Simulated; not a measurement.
**SiHF2: single-point calculation**

SiHF2, multiplicity 2, computed with HF/def2-SVP, UHF.

The geometry was optimised with PBE0/def2-SVP.

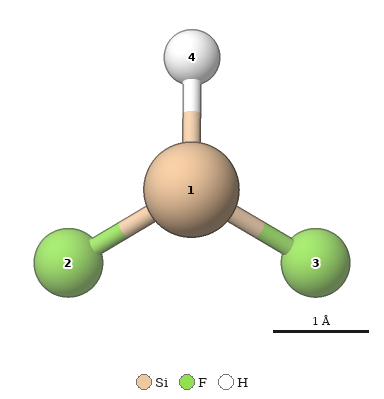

*The input geometry (ball-and-stick view, seen on its broad side; atoms are numbered from 1 in the order of the input).*

Bond lengths as drawn: F–Si 1.62 Å and H–Si 1.50 Å.

## Results in brief

- outcome: converged
- total energy: −488.206453 hartree
- basis functions: 51
- ⟨S²⟩: 0.754
- SCF solution under orbital rotations: stable
- hardware: 1 thread of Arm Neoverse V1, 24 GiB of memory available, shared host
- peak memory: 0.084 GiB

## Input
```yaml
crystal:
  periodic: [false, false, false]
  atoms:
    - {symbol: Si, position_ang: [0.327684, -0.773506, 0.181670]}
    - {symbol: F, position_ang: [1.941842, -0.667539, 0.226381]}
    - {symbol: F, position_ang: [-0.046589, -1.793940, -1.017233]}
    - {symbol: H, position_ang: [-0.130836, -1.388116, 1.471483]}
basis:
  gaussian: {orbitals: def2-SVP}
magnetization: {spin_polarized: true, initial_magnetization: 1}
hamiltonian: {xc: hf}
```

Launch command:
```bash
dft run job.yaml --threads 1 --pin off --max-ram 3480MiB --events-out events.jsonl --progress --plain --runs-dir runs
```

## Log
```
Functional definition: HF
  name "HF"
  exchange = exact_x
  correlation = 0
474 factors; integrals over basis functions are off by at most 1.1e-3 eV
mean field evaluation 1: about -13282.4445 eV, gradient 2.3e1 eV
mean field evaluation 2: about -13282.4458 eV, gradient 2.3e1 eV
mean field evaluation 4: about -13284.7218 eV, gradient 1.9e0 eV
mean field evaluation 8: about -13284.7744 eV, gradient 1.9e-3 eV
mean field -13284.77435962 eV, -488.2064529724 hartree, gradient 1.4e-5 eV, S^2 0.753893; 0 other end points of the search recorded, 0 dependent functions left out
reference -13284.77435962 eV, -488.2064529724 hartree; 17, 16 occupied and 34, 35 virtual orbitals, 474 factors
Total energy: -13284.77435962 eV, -488.2064529724 hartree
```

Run time: the run behind this (4 atoms in its input) needed 0.32 s (wall time) on one thread of Arm Neoverse V1. The machine was shared, so the time is rough. The program was a development build.
